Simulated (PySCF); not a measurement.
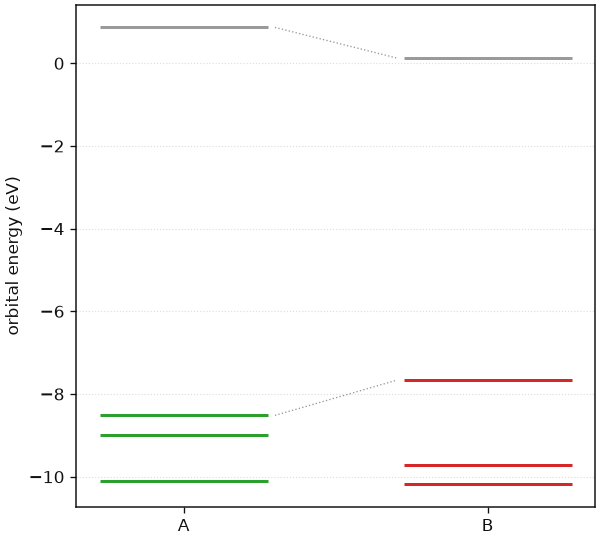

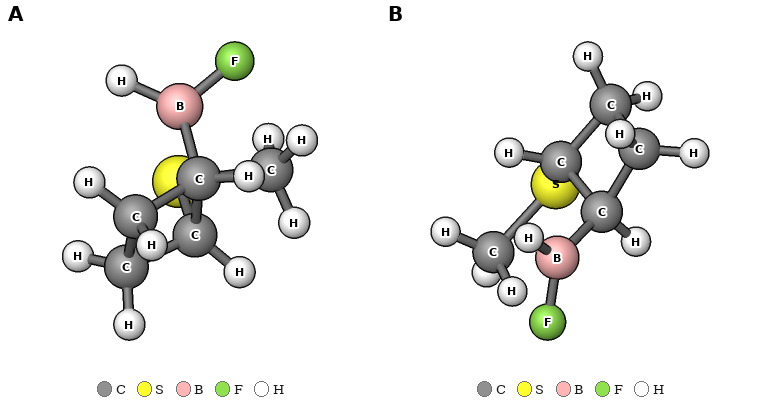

Related molecules: A is C₅H₁₀BFS, SMILES CS[C@@H]1CC[C@@H]1BF; B is C₅H₁₀BFS, SMILES CS[C@@H]1CC[C@H]1BF. Frontier orbital energies, CAM-B3LYP/def2-SVPD, PySCF, at a GFN2-xTB geometry (no frequency check); drawn are at most three filled levels and, in grey, the LUMO with any level within 0.03 eV of it; dotted lines join the HOMOs and the LUMOs.

What does the change do to the frontier levels?

From A to B the HOMO rises by 0.85 eV and the LUMO falls by 0.74 eV, so the separation goes from 9.38 to 7.79 eV.

Caveats, for all or some of the runs: empty levels above zero depend strongly on the basis; one conformer of a flexible molecule; the tight-binding geometry is rougher than a DFT one and adds to the error.

Two timed runs behind this (TDDFT CAM-B3LYP/def2-SVPD; inputs of 18 atoms) took 2.1 min of wall time each, on one thread of Arm Neoverse N1. The hosts were shared with other jobs.
